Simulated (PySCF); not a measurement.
# C$_{5}$H$_{13}$OPSi: a changed input and its effect

System: C$_{5}$H$_{13}$OPSi.
Method of run A: GIAO CAM-B3LYP/pcSseg-1 NMR shielding, non-relativistic, gas phase (PySCF 2.14.0).

The geometry comes from this level: PBE0-D3(BJ)/def2-SVP. Text and figures count atoms from 1; the logs count them from 0 in places.

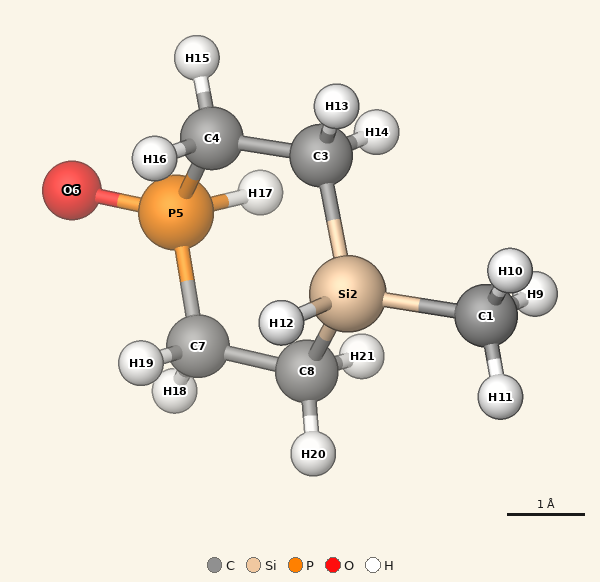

Fig. 1: The structure as given in the input (ball-and-stick view, seen at a tilt; atoms are numbered from 1 in the order of the input).

### The input, run A
```
{"job": {"kind": "nmr", "xc": "CAM-B3LYP", "basis": "pcSseg-1", "pop": false}, "charge": 0, "multiplicity": 1}
C     -3.410432    -0.391008     0.427159
Si    -1.731202    -0.193748    -0.385036
C     -0.757337     1.257597     0.341991
C      0.678361     1.336190    -0.185644
P      1.697171    -0.149359     0.121351
O      3.124705    -0.037236    -0.308570
C      0.780665    -1.538193    -0.631362
C     -0.651484    -1.726005    -0.121941
H     -3.300060    -0.548935     1.511583
H     -4.039149     0.499629     0.274403
H     -3.947864    -1.257203     0.010485
H     -1.882989     0.031538    -1.860986
H     -1.287012     2.203540     0.138750
H     -0.752933     1.147021     1.441565
H      1.243393     2.178153     0.249267
H      0.704079     1.484351    -1.279495
H      1.473567    -0.371839     1.521484
H      1.410564    -2.428539    -0.465116
H      0.806140    -1.346058    -1.718275
H     -1.113986    -2.600302    -0.609606
H     -0.642665    -1.953758     0.959427
```

The first line tells a small driver script what to run in PySCF; the rest is the geometry in Å.

Launched with:
```bash
OMP_NUM_THREADS=1 python <driver script> task.json out
```

Hardware: 1 CPU thread, shared host.

### Output (run A)
```
coarse grid: 17824 points
cycle   1  E = -904.0193511871  dE =  1.111e+00  |g| = 9.824e-01  |ddm| = 4.073e+00
cycle   2  E = -903.6711410097  dE =  3.482e-01  |g| = 1.675e+00  |ddm| = 3.090e+00
cycle   3  E = -904.2101311348  dE = -5.390e-01  |g| = 1.534e-01  |ddm| = 2.260e+00
cycle   4  E = -904.2147053652  dE = -4.574e-03  |g| = 6.580e-02  |ddm| = 1.934e-01
cycle   5  E = -904.2157487132  dE = -1.043e-03  |g| = 5.493e-03  |ddm| = 5.414e-02
cycle   6  E = -904.2157550271  dE = -6.314e-06  |g| = 2.968e-03  |ddm| = 8.793e-03
final grid: 160936 points
cycle   7  E = -904.2857367893  dE = -2.458e-05  |g| = 5.254e-03  |ddm| = 1.752e-02
cycle   8  E = -904.2857343386  dE =  2.451e-06  |g| = 6.332e-03  |ddm| = 1.004e-02
cycle   9  E = -904.2857433842  dE = -9.046e-06  |g| = 1.019e-03  |ddm| = 6.188e-03
cycle  10  E = -904.2857435592  dE = -1.750e-07  |g| = 1.631e-04  |ddm| = 9.666e-04
cycle  11  E = -904.2857435647  dE = -5.536e-09  |g| = 4.350e-05  |ddm| = 2.062e-04
cycle  12  E = -904.2857435651  dE = -3.961e-10  |g| = 9.843e-06  |ddm| = 5.644e-05
converged SCF energy = -904.2857435651

GIAO shielding tensors (ppm)
atom      isotropic    diamagn.    paramagn.     s11        s22        s33       span
  0 C      187.670     251.839     -64.169    186.288    186.655    190.066      3.779
  1 Si     359.361     881.360    -521.998    339.482    362.033    376.569     37.087
  2 C      175.075     254.179     -79.104    168.458    173.952    182.815     14.357
  3 C      153.880     255.911    -102.031    138.005    152.829    170.808     32.803
  4 P      295.357     963.703    -668.346    208.812    214.800    462.460    253.648
  5 O      230.729     390.692    -159.963    128.232    269.061    294.893    166.661
  6 C      153.835     256.067    -102.231    137.771    152.817    170.918     33.148
  7 C      174.950     254.291     -79.341    168.043    173.982    182.824     14.781
  8 H       31.454      30.310       1.144     26.982     29.653     37.728     10.746
  9 H       31.186      28.167       3.019     26.514     28.441     38.602     12.088
 10 H       31.195      27.806       3.390     26.501     28.558     38.527     12.025
 11 H       27.364      30.584      -3.219     24.496     25.673     31.924      7.428
 12 H       30.472      30.922      -0.450     24.884     28.851     37.679     12.795
 13 H       30.937      33.172      -2.235     27.089     29.829     35.892      8.803
 14 H       29.321      30.697      -1.376     24.209     27.877     35.877     11.668
 15 H       29.798      32.665      -2.867     27.080     28.418     33.897      6.817
 16 H       24.677      30.372      -5.695     21.292     24.727     28.013      6.721
 17 H       29.324      30.016      -0.692     24.210     27.899     35.863     11.653
 18 H       29.797      32.423      -2.626     27.082     28.426     33.883      6.801
 19 H       30.482      30.275       0.208     24.891     28.881     37.675     12.784
 20 H       30.932      32.880      -1.948     27.085     29.857     35.853      8.768
```

The input of run B differs as follows (lines with − go, lines with + come):
```diff
-"xc": "CAM-B3LYP"
+"xc": "PBE0"
-"pop": false
```

Predict how the results change.

The total energies belong to different methods, so their difference says nothing on which is more stable or more accurate. The HOMO goes from −8.75 to −7.39 eV. The LUMO goes from 1.68 to 0.79 eV. The dipole moment goes from 5.00 to 4.93 D. Of all shieldings, the largest change is that of P5, by +12.4 ppm. The functional changes from CAM-B3LYP to PBE0. The SCF takes 14 iterations against 12.

### Output (run B)
```
coarse grid: 17824 points
cycle   1  E = -903.5866351722  dE =  9.040e-01  |g| = 9.749e-01  |ddm| = 4.125e+00
cycle   2  E = -902.9292224215  dE =  6.574e-01  |g| = 2.007e+00  |ddm| = 3.974e+00
cycle   3  E = -903.7649115549  dE = -8.357e-01  |g| = 2.816e-01  |ddm| = 3.317e+00
cycle   4  E = -903.7821836787  dE = -1.727e-02  |g| = 9.201e-02  |ddm| = 3.639e-01
cycle   5  E = -903.7842145317  dE = -2.031e-03  |g| = 1.379e-02  |ddm| = 8.599e-02
cycle   6  E = -903.7842524504  dE = -3.792e-05  |g| = 5.978e-03  |ddm| = 1.792e-02
cycle   7  E = -903.7842615777  dE = -9.127e-06  |g| = 8.185e-04  |ddm| = 5.881e-03
final grid: 160936 points
cycle   8  E = -903.8423512781  dE = -2.367e-05  |g| = 1.192e-02  |ddm| = 3.055e-02
cycle   9  E = -903.8422995348  dE =  5.174e-05  |g| = 1.983e-02  |ddm| = 3.077e-02
cycle  10  E = -903.8423816463  dE = -8.211e-05  |g| = 3.006e-03  |ddm| = 2.215e-02
cycle  11  E = -903.8423834508  dE = -1.804e-06  |g| = 1.678e-04  |ddm| = 2.722e-03
cycle  12  E = -903.8423834561  dE = -5.271e-09  |g| = 7.823e-05  |ddm| = 2.732e-04
cycle  13  E = -903.8423834575  dE = -1.389e-09  |g| = 2.308e-05  |ddm| = 1.003e-04
cycle  14  E = -903.8423834576  dE = -1.278e-10  |g| = 5.229e-06  |ddm| = 2.437e-05
converged SCF energy = -903.8423834576

GIAO shielding tensors (ppm)
atom      isotropic    diamagn.    paramagn.     s11        s22        s33       span
  0 C      189.506     253.096     -63.590    188.202    188.512    191.805      3.603
  1 Si     368.862     881.584    -512.723    349.727    370.985    385.874     36.147
  2 C      176.731     254.529     -77.798    169.875    175.564    184.755     14.881
  3 C      156.288     256.299    -100.011    140.910    155.464    172.492     31.582
  4 P      307.715     963.739    -656.024    221.023    228.156    473.965    252.942
  5 O      228.378     389.920    -161.542    123.156    267.954    294.025    170.869
  6 C      156.247     256.518    -100.272    140.686    155.438    172.617     31.931
  7 C      176.603     254.696     -78.093    169.448    175.604    184.758     15.310
  8 H       31.389      30.213       1.176     26.818     29.545     37.804     10.986
  9 H       31.108      28.178       2.930     26.344     28.309     38.671     12.328
 10 H       31.118      27.838       3.280     26.332     28.425     38.596     12.264
 11 H       27.207      30.333      -3.126     24.320     25.503     31.797      7.476
 12 H       30.326      30.896      -0.570     24.624     28.647     37.706     13.082
 13 H       30.792      32.870      -2.078     26.887     29.658     35.830      8.943
 14 H       29.196      30.698      -1.502     24.020     27.666     35.903     11.883
 15 H       29.680      32.444      -2.764     26.928     28.276     33.837      6.909
 16 H       24.439      30.004      -5.565     21.067     24.448     27.803      6.736
 17 H       29.199      30.092      -0.892     24.021     27.688     35.889     11.868
 18 H       29.679      32.226      -2.548     26.930     28.284     33.822      6.891
 19 H       30.337      30.316       0.021     24.632     28.677     37.702     13.070
 20 H       30.786      32.601      -1.815     26.883     29.687     35.788      8.905
```

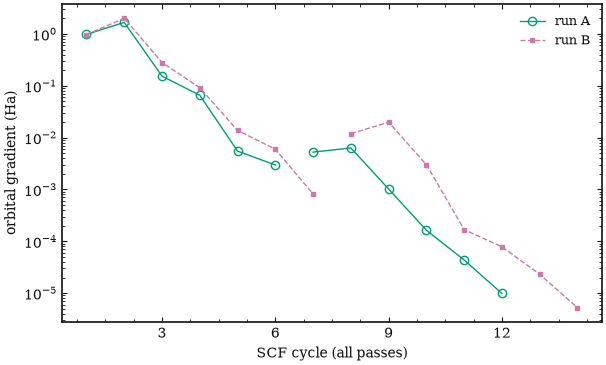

Fig. 2: Convergence of the two runs: orbital gradient against the SCF cycle. A break in a curve parts two SCF passes (coarse and final grid). Run A takes 12 cycles in all, and run B takes 14.

### The two runs side by side

```tsv
quantity	run A	run B
outcome	converged	converged
total energy (hartree)	−904.285744	−903.842383
HOMO (eV)	−8.75	−7.39
LUMO (eV)	1.68	0.79
dipole moment (D)	5.00	4.93
shielding of C1 (ppm)	187.7	189.5
shielding of Si2 (ppm)	359.4	368.9
shielding of C3 (ppm)	175.1	176.7
shielding of C4 (ppm)	153.9	156.3
shielding of P5 (ppm)	295.4	307.7
shielding of O6 (ppm)	230.7	228.4
shielding of C7 (ppm)	153.8	156.2
SCF iterations	12	14
basis functions	215	215
wall time (shared host)	98 s	81 s
```

Hardware used for the timed runs behind this: one thread of Arm Neoverse N1. The machines were shared with other jobs.
